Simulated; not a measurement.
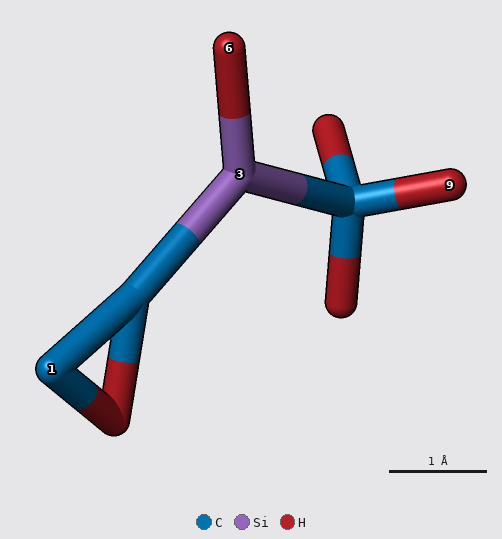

**Figure 1.** The starting structure (stick view, seen at a tilt; atoms are numbered from 1 in the order of the input). Bond lengths as drawn: C–C 1.29 Å, C–H 1.11 to 1.35 Å, C–Si 1.80 to 1.83 Å and H–Si 1.49 Å.

# Molecular dynamics, with input and output: C3H5Si (charge +1) (part 1 of 3)

The run: molecular dynamics of C3H5Si, charge +1. Method and program: UKS PBE-D4/def2-SVP.

It belongs to a series of runs on one base structure; here: dynamics from the highest image of the converged band. Figures and captions count atoms from 1; the log counts them from 0 in places.

Input:
```yaml
crystal:
  periodic: [false, false, false]
  atoms:
    - { symbol: C, position_ang: [0.569939, 1.930096, -2.18471] }
    - { symbol: C, position_ang: [0.489659, 1.150244, -1.154729] }
    - { symbol: Si, position_ang: [0.638336, 0.198801, 0.360276] }
    - { symbol: C, position_ang: [-0.598581, -1.041721, 0.884577] }
    - { symbol: H, position_ang: [-0.446831, 1.156151, -2.120785] }
    - { symbol: H, position_ang: [1.865005, 0.528539, 1.138999] }
    - { symbol: H, position_ang: [-1.426277, -1.160018, 0.158881] }
    - { symbol: H, position_ang: [-0.084739, -2.018446, 1.039151] }
    - { symbol: H, position_ang: [-1.006511, -0.743646, 1.878331] }
total_charge: 1
magnetization:
  spin_polarized: true
basis:
  gaussian: { orbitals: def2-SVP }
hamiltonian:
  xc: pbe
  dispersion: d4
md:
  timestep: 0.5
  n_steps: 200
  ensemble: nve
  temperature: 300.0
  initial_velocities: maxwell_boltzmann
  seed: 12671
```

Run on 2 threads of Intel Xeon (Granite Rapids), 16 GiB of memory available, shared host.

Run as:
```bash
dft run input.yaml --threads 2 --pin off --max-ram 3072MiB --backend cpu --events-out ev --progress --plain --runs-dir out
```

Log:
```
Engine: dft, x86_64-unknown-linux-gnu
Functional definition: PBE
  parameter kappa = 0.804
  parameter beta = 0.06672455060314922
  exchange = pbe_x(kappa = kappa, mu = beta*pi^2/3)
  correlation = pbe_c(beta = beta)
960 factors; their error is unknown
mean field evaluation 1: about -11028.2273 eV, gradient 5.5e1 eV
mean field evaluation 2: about -10992.6214 eV, gradient 8.4e1 eV
mean field evaluation 4: about -11043.4428 eV, gradient 1.5e1 eV
mean field evaluation 8: about -11044.6054 eV, gradient 1.0e-1 eV
mean field evaluation 16: about -11044.5467 eV, gradient 9.1e-4 eV
mean field -11044.54669272 eV, -405.8796046947 hartree, gradient 1.6e-5 eV, S^2 0.000000; 0 other end points of the search recorded, 0 dependent functions left out
the calculation of the forces begins
reference -11044.54672497 eV, -405.8796058800 hartree; 18, 18 occupied and 67, 67 virtual orbitals, 960 factors
md step     0: t =     0.00 fs  T =   300.0 K  F+E_penalty+E_count = -11044.69239916 eV  E_kin = 0.271446 eV  conserved = -11044.42095316 eV  (32 SCF iters)
these checks for a lower state are left out or cut short: starts, cluster_reference, orbital_swaps, neighbouring_geometries, increment
960 factors; their error is unknown
mean field -11044.54330906 eV, -405.8794803477 hartree, gradient 8.9e-6 eV, S^2 0.000000; 0 other end points of the search recorded, 0 dependent functions left out
the calculation of the forces begins
reference -11044.54334134 eV, -405.8794815339 hartree; 18, 18 occupied and 67, 67 virtual orbitals, 960 factors
md step     1: t =     0.50 fs  T =   296.3 K  F+E_penalty+E_count = -11044.68899518 eV  E_kin = 0.268069 eV  conserved = -11044.42092571 eV  (35 SCF iters)
[... from here on the SCF iterations and repeated set-up lines of each step are left out, up to the last step ...]
md step     2: t =     1.00 fs  T =   285.8 K  F+E_penalty+E_count = -11044.67940699 eV  E_kin = 0.258579 eV  conserved = -11044.42082793 eV  (34 SCF iters)
md step     3: t =     1.50 fs  T =   270.3 K  F+E_penalty+E_count = -11044.66521528 eV  E_kin = 0.244530 eV  conserved = -11044.42068514 eV  (34 SCF iters)
md step     4: t =     2.00 fs  T =   252.2 K  F+E_penalty+E_count = -11044.64870859 eV  E_kin = 0.228179 eV  conserved = -11044.42052976 eV  (33 SCF iters)
md step     5: t =     2.50 fs  T =   234.3 K  F+E_penalty+E_count = -11044.63236901 eV  E_kin = 0.211975 eV  conserved = -11044.42039421 eV  (33 SCF iters)
md step     6: t =     3.00 fs  T =   218.9 K  F+E_penalty+E_count = -11044.61835849 eV  E_kin = 0.198054 eV  conserved = -11044.42030446 eV  (32 SCF iters)
md step     7: t =     3.50 fs  T =   207.6 K  F+E_penalty+E_count = -11044.60810393 eV  E_kin = 0.187828 eV  conserved = -11044.42027632 eV  (34 SCF iters)
md step     8: t =     4.00 fs  T =   200.9 K  F+E_penalty+E_count = -11044.60204739 eV  E_kin = 0.181735 eV  conserved = -11044.42031274 eV  (34 SCF iters)
md step     9: t =     4.50 fs  T =   198.1 K  F+E_penalty+E_count = -11044.59960314 eV  E_kin = 0.179200 eV  conserved = -11044.42040301 eV  (34 SCF iters)
md step    10: t =     5.00 fs  T =   197.6 K  F+E_penalty+E_count = -11044.59933324 eV  E_kin = 0.178809 eV  conserved = -11044.42052414 eV  (34 SCF iters)
md step    11: t =     5.50 fs  T =   197.5 K  F+E_penalty+E_count = -11044.59931918 eV  E_kin = 0.178675 eV  conserved = -11044.42064451 eV  (34 SCF iters)
md step    12: t =     6.00 fs  T =   195.5 K  F+E_penalty+E_count = -11044.59766606 eV  E_kin = 0.176936 eV  conserved = -11044.42073038 eV  (36 SCF iters)
md step    13: t =     6.50 fs  T =   190.4 K  F+E_penalty+E_count = -11044.59303178 eV  E_kin = 0.172276 eV  conserved = -11044.42075529 eV  (36 SCF iters)
md step    14: t =     7.00 fs  T =   181.6 K  F+E_penalty+E_count = -11044.58503639 eV  E_kin = 0.164327 eV  conserved = -11044.42070934 eV  (36 SCF iters)
md step    15: t =     7.50 fs  T =   170.0 K  F+E_penalty+E_count = -11044.57440633 eV  E_kin = 0.153801 eV  conserved = -11044.42060565 eV  (36 SCF iters)
md step    16: t =     8.00 fs  T =   157.3 K  F+E_penalty+E_count = -11044.56276233 eV  E_kin = 0.142284 eV  conserved = -11044.42047848 eV  (35 SCF iters)
md step    17: t =     8.50 fs  T =   145.6 K  F+E_penalty+E_count = -11044.55208495 eV  E_kin = 0.131713 eV  conserved = -11044.42037231 eV  (35 SCF iters)
md step    18: t =     9.00 fs  T =   136.7 K  F+E_penalty+E_count = -11044.54403526 eV  E_kin = 0.123714 eV  conserved = -11044.42032134 eV  (33 SCF iters)
md step    19: t =     9.50 fs  T =   131.6 K  F+E_penalty+E_count = -11044.53941295 eV  E_kin = 0.119075 eV  conserved = -11044.42033799 eV  (35 SCF iters)
md step    20: t =    10.00 fs  T =   129.9 K  F+E_penalty+E_count = -11044.53796939 eV  E_kin = 0.117563 eV  conserved = -11044.42040647 eV  (35 SCF iters)
md step    21: t =    10.50 fs  T =   130.6 K  F+E_penalty+E_count = -11044.53864389 eV  E_kin = 0.118151 eV  conserved = -11044.42049323 eV  (36 SCF iters)
md step    22: t =    11.00 fs  T =   132.1 K  F+E_penalty+E_count = -11044.54007724 eV  E_kin = 0.119514 eV  conserved = -11044.42056305 eV  (35 SCF iters)
md step    23: t =    11.50 fs  T =   133.2 K  F+E_penalty+E_count = -11044.54115788 eV  E_kin = 0.120565 eV  conserved = -11044.42059283 eV  (35 SCF iters)
md step    24: t =    12.00 fs  T =   133.5 K  F+E_penalty+E_count = -11044.54138842 eV  E_kin = 0.120811 eV  conserved = -11044.42057729 eV  (34 SCF iters)
md step    25: t =    12.50 fs  T =   133.1 K  F+E_penalty+E_count = -11044.54098182 eV  E_kin = 0.120456 eV  conserved = -11044.42052617 eV  (35 SCF iters)
md step    26: t =    13.00 fs  T =   132.9 K  F+E_penalty+E_count = -11044.54072078 eV  E_kin = 0.120263 eV  conserved = -11044.42045746 eV  (35 SCF iters)
md step    27: t =    13.50 fs  T =   134.0 K  F+E_penalty+E_count = -11044.54168014 eV  E_kin = 0.121290 eV  conserved = -11044.42038984 eV  (36 SCF iters)
md step    28: t =    14.00 fs  T =   137.7 K  F+E_penalty+E_count = -11044.54492386 eV  E_kin = 0.124584 eV  conserved = -11044.42034020 eV  (35 SCF iters)
md step    29: t =    14.50 fs  T =   144.7 K  F+E_penalty+E_count = -11044.55124797 eV  E_kin = 0.130930 eV  conserved = -11044.42031748 eV  (36 SCF iters)
md step    30: t =    15.00 fs  T =   155.5 K  F+E_penalty+E_count = -11044.56102563 eV  E_kin = 0.140701 eV  conserved = -11044.42032431 eV  (36 SCF iters)
md step    31: t =    15.50 fs  T =   170.0 K  F+E_penalty+E_count = -11044.57416152 eV  E_kin = 0.153806 eV  conserved = -11044.42035592 eV  (36 SCF iters)
md step    32: t =    16.00 fs  T =   187.6 K  F+E_penalty+E_count = -11044.59016184 eV  E_kin = 0.169760 eV  conserved = -11044.42040186 eV  (35 SCF iters)
md step    33: t =    16.50 fs  T =   207.6 K  F+E_penalty+E_count = -11044.60830658 eV  E_kin = 0.187861 eV  conserved = -11044.42044607 eV  (35 SCF iters)
md step    34: t =    17.00 fs  T =   229.3 K  F+E_penalty+E_count = -11044.62790916 eV  E_kin = 0.207440 eV  conserved = -11044.42046949 eV  (35 SCF iters)
md step    35: t =    17.50 fs  T =   252.2 K  F+E_penalty+E_count = -11044.64862306 eV  E_kin = 0.228169 eV  conserved = -11044.42045411 eV  (36 SCF iters)
md step    36: t =    18.00 fs  T =   276.7 K  F+E_penalty+E_count = -11044.67072767 eV  E_kin = 0.250338 eV  conserved = -11044.42038936 eV  (36 SCF iters)
md step    37: t =    18.50 fs  T =   303.9 K  F+E_penalty+E_count = -11044.69529450 eV  E_kin = 0.275016 eV  conserved = -11044.42027863 eV  (35 SCF iters)
md step    38: t =    19.00 fs  T =   336.0 K  F+E_penalty+E_count = -11044.72413495 eV  E_kin = 0.303992 eV  conserved = -11044.42014267 eV  (35 SCF iters)
md step    39: t =    19.50 fs  T =   375.2 K  F+E_penalty+E_count = -11044.75948348 eV  E_kin = 0.339468 eV  conserved = -11044.42001587 eV  (36 SCF iters)
md step    40: t =    20.00 fs  T =   423.9 K  F+E_penalty+E_count = -11044.80347823 eV  E_kin = 0.383544 eV  conserved = -11044.41993469 eV  (34 SCF iters)
md step    41: t =    20.50 fs  T =   483.7 K  F+E_penalty+E_count = -11044.85761617 eV  E_kin = 0.437693 eV  conserved = -11044.41992304 eV  (34 SCF iters, 3 dispersion substeps)
md step    42: t =    21.00 fs  T =   555.3 K  F+E_penalty+E_count = -11044.92240368 eV  E_kin = 0.502422 eV  conserved = -11044.41998178 eV  (34 SCF iters, 3 dispersion substeps)
md step    43: t =    21.50 fs  T =   638.0 K  F+E_penalty+E_count = -11044.99734852 eV  E_kin = 0.577258 eV  conserved = -11044.42009094 eV  (34 SCF iters, 3 dispersion substeps)
md step    44: t =    22.00 fs  T =   730.6 K  F+E_penalty+E_count = -11045.08127068 eV  E_kin = 0.661050 eV  conserved = -11044.42022066 eV  (34 SCF iters, 3 dispersion substeps)
md step    45: t =    22.50 fs  T =   831.6 K  F+E_penalty+E_count = -11045.17276382 eV  E_kin = 0.752419 eV  conserved = -11044.42034467 eV  (34 SCF iters, 3 dispersion substeps)
md step    46: t =    23.00 fs  T =   939.6 K  F+E_penalty+E_count = -11045.27059550 eV  E_kin = 0.850145 eV  conserved = -11044.42045050 eV  (34 SCF iters, 3 dispersion substeps)
md step    47: t =    23.50 fs  T =  1053.6 K  F+E_penalty+E_count = -11045.37389763 eV  E_kin = 0.953356 eV  conserved = -11044.42054141 eV  (35 SCF iters, 3 dispersion substeps)
md step    48: t =    24.00 fs  T =  1173.1 K  F+E_penalty+E_count = -11045.48211436 eV  E_kin = 1.061484 eV  conserved = -11044.42063080 eV  (35 SCF iters, 3 dispersion substeps)
md step    49: t =    24.50 fs  T =  1297.5 K  F+E_penalty+E_count = -11045.59477128 eV  E_kin = 1.174033 eV  conserved = -11044.42073861 eV  (34 SCF iters, 3 dispersion substeps)
md step    50: t =    25.00 fs  T =  1426.0 K  F+E_penalty+E_count = -11045.71115939 eV  E_kin = 1.290276 eV  conserved = -11044.42088340 eV  (34 SCF iters, 3 dispersion substeps)
md step    51: t =    25.50 fs  T =  1557.2 K  F+E_penalty+E_count = -11045.83003791 eV  E_kin = 1.408959 eV  conserved = -11044.42107910 eV  (33 SCF iters, 3 dispersion substeps)
md step    52: t =    26.00 fs  T =  1688.8 K  F+E_penalty+E_count = -11045.94942181 eV  E_kin = 1.528090 eV  conserved = -11044.42133165 eV  (34 SCF iters, 3 dispersion substeps)
md step    53: t =    26.50 fs  T =  1817.9 K  F+E_penalty+E_count = -11046.06651180 eV  E_kin = 1.644877 eV  conserved = -11044.42163516 eV  (34 SCF iters, 3 dispersion substeps)
md step    54: t =    27.00 fs  T =  1940.5 K  F+E_penalty+E_count = -11046.17780602 eV  E_kin = 1.755834 eV  conserved = -11044.42197252 eV  (33 SCF iters, 3 dispersion substeps)
md step    55: t =    27.50 fs  T =  2052.4 K  F+E_penalty+E_count = -11046.27939272 eV  E_kin = 1.857077 eV  conserved = -11044.42231587 eV  (33 SCF iters, 3 dispersion substeps)
md step    56: t =    28.00 fs  T =  2149.4 K  F+E_penalty+E_count = -11046.36740453 eV  E_kin = 1.944777 eV  conserved = -11044.42262801 eV  (33 SCF iters, 3 dispersion substeps)
md step    57: t =    28.50 fs  T =  2227.8 K  F+E_penalty+E_count = -11046.43859131 eV  E_kin = 2.015723 eV  conserved = -11044.42286811 eV  (33 SCF iters, 3 dispersion substeps)
md step    58: t =    29.00 fs  T =  2285.4 K  F+E_penalty+E_count = -11046.49090982 eV  E_kin = 2.067905 eV  conserved = -11044.42300481 eV  (32 SCF iters, 3 dispersion substeps)
md step    59: t =    29.50 fs  T =  2321.9 K  F+E_penalty+E_count = -11046.52396228 eV  E_kin = 2.100940 eV  conserved = -11044.42302229 eV  (34 SCF iters, 3 dispersion substeps)
md step    60: t =    30.00 fs  T =  2338.8 K  F+E_penalty+E_count = -11046.53914183 eV  E_kin = 2.116209 eV  conserved = -11044.42293320 eV  (33 SCF iters, 3 dispersion substeps)
md step    61: t =    30.50 fs  T =  2339.2 K  F+E_penalty+E_count = -11046.53936176 eV  E_kin = 2.116589 eV  conserved = -11044.42277254 eV  (34 SCF iters, 3 dispersion substeps)
md step    62: t =    31.00 fs  T =  2327.4 K  F+E_penalty+E_count = -11046.52843410 eV  E_kin = 2.105845 eV  conserved = -11044.42258913 eV  (33 SCF iters, 3 dispersion substeps)
md step    63: t =    31.50 fs  T =  2307.5 K  F+E_penalty+E_count = -11046.51026257 eV  E_kin = 2.087833 eV  conserved = -11044.42242953 eV  (33 SCF iters, 3 dispersion substeps)
md step    64: t =    32.00 fs  T =  2283.1 K  F+E_penalty+E_count = -11046.48809759 eV  E_kin = 2.065773 eV  conserved = -11044.42232437 eV  (33 SCF iters, 3 dispersion substeps)
md step    65: t =    32.50 fs  T =  2256.6 K  F+E_penalty+E_count = -11046.46406783 eV  E_kin = 2.041787 eV  conserved = -11044.42228121 eV  (33 SCF iters, 3 dispersion substeps)
md step    66: t =    33.00 fs  T =  2229.0 K  F+E_penalty+E_count = -11046.43908531 eV  E_kin = 2.016799 eV  conserved = -11044.42228665 eV  (33 SCF iters, 3 dispersion substeps)
md step    67: t =    33.50 fs  T =  2200.2 K  F+E_penalty+E_count = -11046.41307371 eV  E_kin = 1.990756 eV  conserved = -11044.42231733 eV  (33 SCF iters, 3 dispersion substeps)
md step    68: t =    34.00 fs  T =  2169.5 K  F+E_penalty+E_count = -11046.38534847 eV  E_kin = 1.962997 eV  conserved = -11044.42235117 eV  (33 SCF iters, 3 dispersion substeps)
md step    69: t =    34.50 fs  T =  2135.9 K  F+E_penalty+E_count = -11046.35497102 eV  E_kin = 1.932596 eV  conserved = -11044.42237508 eV  (34 SCF iters, 3 dispersion substeps)
md step    70: t =    35.00 fs  T =  2098.3 K  F+E_penalty+E_count = -11046.32096312 eV  E_kin = 1.898578 eV  conserved = -11044.42238515 eV  (34 SCF iters, 3 dispersion substeps)
md step    71: t =    35.50 fs  T =  2055.6 K  F+E_penalty+E_count = -11046.28236706 eV  E_kin = 1.859983 eV  conserved = -11044.42238446 eV  (34 SCF iters, 3 dispersion substeps)
md step    72: t =    36.00 fs  T =  2006.8 K  F+E_penalty+E_count = -11046.23819157 eV  E_kin = 1.815813 eV  conserved = -11044.42237880 eV  (34 SCF iters, 3 dispersion substeps)
md step    73: t =    36.50 fs  T =  1950.6 K  F+E_penalty+E_count = -11046.18731515 eV  E_kin = 1.764944 eV  conserved = -11044.42237137 eV  (34 SCF iters, 3 dispersion substeps)
md step    74: t =    37.00 fs  T =  1885.5 K  F+E_penalty+E_count = -11046.12842646 eV  E_kin = 1.706067 eV  conserved = -11044.42235956 eV  (34 SCF iters, 3 dispersion substeps)
md step    75: t =    37.50 fs  T =  1810.0 K  F+E_penalty+E_count = -11046.06006418 eV  E_kin = 1.637732 eV  conserved = -11044.42233204 eV  (35 SCF iters, 3 dispersion substeps)
md step    76: t =    38.00 fs  T =  1722.5 K  F+E_penalty+E_count = -11045.98081318 eV  E_kin = 1.558545 eV  conserved = -11044.42226792 eV  (36 SCF iters, 3 dispersion substeps)
md step    77: t =    38.50 fs  T =  1621.9 K  F+E_penalty+E_count = -11045.88967553 eV  E_kin = 1.467538 eV  conserved = -11044.42213803 eV  (35 SCF iters, 3 dispersion substeps)
md step    78: t =    39.00 fs  T =  1508.2 K  F+E_penalty+E_count = -11045.78657966 eV  E_kin = 1.364666 eV  conserved = -11044.42191329 eV  (35 SCF iters, 3 dispersion substeps)
md step    79: t =    39.50 fs  T =  1383.0 K  F+E_penalty+E_count = -11045.67290495 eV  E_kin = 1.251325 eV  conserved = -11044.42157980 eV  (36 SCF iters, 3 dispersion substeps)
md step    80: t =    40.00 fs  T =  1249.6 K  F+E_penalty+E_count = -11045.55180005 eV  E_kin = 1.130649 eV  conserved = -11044.42115067 eV  (35 SCF iters, 3 dispersion substeps)
md step    81: t =    40.50 fs  T =  1113.4 K  F+E_penalty+E_count = -11045.42807400 eV  E_kin = 1.007400 eV  conserved = -11044.42067407 eV  (34 SCF iters, 3 dispersion substeps)
md step    82: t =    41.00 fs  T =   980.7 K  F+E_penalty+E_count = -11045.30754824 eV  E_kin = 0.887325 eV  conserved = -11044.42022348 eV  (34 SCF iters, 3 dispersion substeps)
md step    83: t =    41.50 fs  T =   857.8 K  F+E_penalty+E_count = -11045.19599777 eV  E_kin = 0.776124 eV  conserved = -11044.41987331 eV  (35 SCF iters, 3 dispersion substeps)
md step    84: t =    42.00 fs  T =   749.7 K  F+E_penalty+E_count = -11045.09802128 eV  E_kin = 0.678348 eV  conserved = -11044.41967295 eV  (35 SCF iters, 3 dispersion substeps)
md step    85: t =    42.50 fs  T =   659.4 K  F+E_penalty+E_count = -11045.01623057 eV  E_kin = 0.596597 eV  conserved = -11044.41963327 eV  (36 SCF iters, 3 dispersion substeps)
md step    86: t =    43.00 fs  T =   587.2 K  F+E_penalty+E_count = -11044.95099618 eV  E_kin = 0.531268 eV  conserved = -11044.41972787 eV  (36 SCF iters, 3 dispersion substeps)
md step    87: t =    43.50 fs  T =   531.4 K  F+E_penalty+E_count = -11044.90075858 eV  E_kin = 0.480853 eV  conserved = -11044.41990536 eV  (35 SCF iters, 3 dispersion substeps)
md step    88: t =    44.00 fs  T =   489.2 K  F+E_penalty+E_count = -11044.86273512 eV  E_kin = 0.442626 eV  conserved = -11044.42010932 eV  (34 SCF iters, 3 dispersion substeps)
md step    89: t =    44.50 fs  T =   457.0 K  F+E_penalty+E_count = -11044.83376063 eV  E_kin = 0.413472 eV  conserved = -11044.42028907 eV  (34 SCF iters, 3 dispersion substeps)
md step    90: t =    45.00 fs  T =   431.7 K  F+E_penalty+E_count = -11044.81104710 eV  E_kin = 0.390636 eV  conserved = -11044.42041075 eV  (33 SCF iters, 3 dispersion substeps)
md step    91: t =    45.50 fs  T =   411.4 K  F+E_penalty+E_count = -11044.79270728 eV  E_kin = 0.372248 eV  conserved = -11044.42045973 eV  (34 SCF iters, 3 dispersion substeps)
md step    92: t =    46.00 fs  T =   395.2 K  F+E_penalty+E_count = -11044.77798434 eV  E_kin = 0.357544 eV  conserved = -11044.42044044 eV  (34 SCF iters, 3 dispersion substeps)
md step    93: t =    46.50 fs  T =   383.3 K  F+E_penalty+E_count = -11044.76719120 eV  E_kin = 0.346819 eV  conserved = -11044.42037173 eV  (34 SCF iters, 3 dispersion substeps)
md step    94: t =    47.00 fs  T =   377.0 K  F+E_penalty+E_count = -11044.76141942 eV  E_kin = 0.341139 eV  conserved = -11044.42028072 eV  (34 SCF iters, 3 dispersion substeps)
md step    95: t =    47.50 fs  T =   377.9 K  F+E_penalty+E_count = -11044.76210907 eV  E_kin = 0.341911 eV  conserved = -11044.42019759 eV  (33 SCF iters, 3 dispersion substeps)
md step    96: t =    48.00 fs  T =   387.3 K  F+E_penalty+E_count = -11044.77057927 eV  E_kin = 0.350431 eV  conserved = -11044.42014809 eV  (35 SCF iters, 3 dispersion substeps)
md step    97: t =    48.50 fs  T =   406.1 K  F+E_penalty+E_count = -11044.78762294 eV  E_kin = 0.367474 eV  conserved = -11044.42014914 eV  (35 SCF iters, 3 dispersion substeps)
md step    98: t =    49.00 fs  T =   434.4 K  F+E_penalty+E_count = -11044.81324471 eV  E_kin = 0.393039 eV  conserved = -11044.42020549 eV  (36 SCF iters, 3 dispersion substeps)
md step    99: t =    49.50 fs  T =   471.1 K  F+E_penalty+E_count = -11044.84659555 eV  E_kin = 0.426288 eV  conserved = -11044.42030804 eV  (35 SCF iters, 3 dispersion substeps)
md step   100: t =    50.00 fs  T =   514.7 K  F+E_penalty+E_count = -11044.88612826 eV  E_kin = 0.465694 eV  conserved = -11044.42043473 eV  (35 SCF iters, 3 dispersion substeps)
md step   101: t =    50.50 fs  T =   563.0 K  F+E_penalty+E_count = -11044.92996277 eV  E_kin = 0.509410 eV  conserved = -11044.42055245 eV  (35 SCF iters, 3 dispersion substeps)
md step   102: t =    51.00 fs  T =   614.3 K  F+E_penalty+E_count = -11044.97641962 eV  E_kin = 0.555798 eV  conserved = -11044.42062203 eV  (34 SCF iters, 3 dispersion substeps)
md step   103: t =    51.50 fs  T =   667.6 K  F+E_penalty+E_count = -11045.02463374 eV  E_kin = 0.604026 eV  conserved = -11044.42060724 eV  (35 SCF iters, 3 dispersion substeps)
md step   104: t =    52.00 fs  T =   723.5 K  F+E_penalty+E_count = -11045.07510409 eV  E_kin = 0.654617 eV  conserved = -11044.42048721 eV  (35 SCF iters, 3 dispersion substeps)
```

Timing: the PBE-D4/def2-SVP dynamics run behind this (9 atoms in its input) needed 3.2 min (wall time) on 2 threads of Intel Xeon 6975P-C (Granite Rapids). The machine was shared, and the program was a development build.
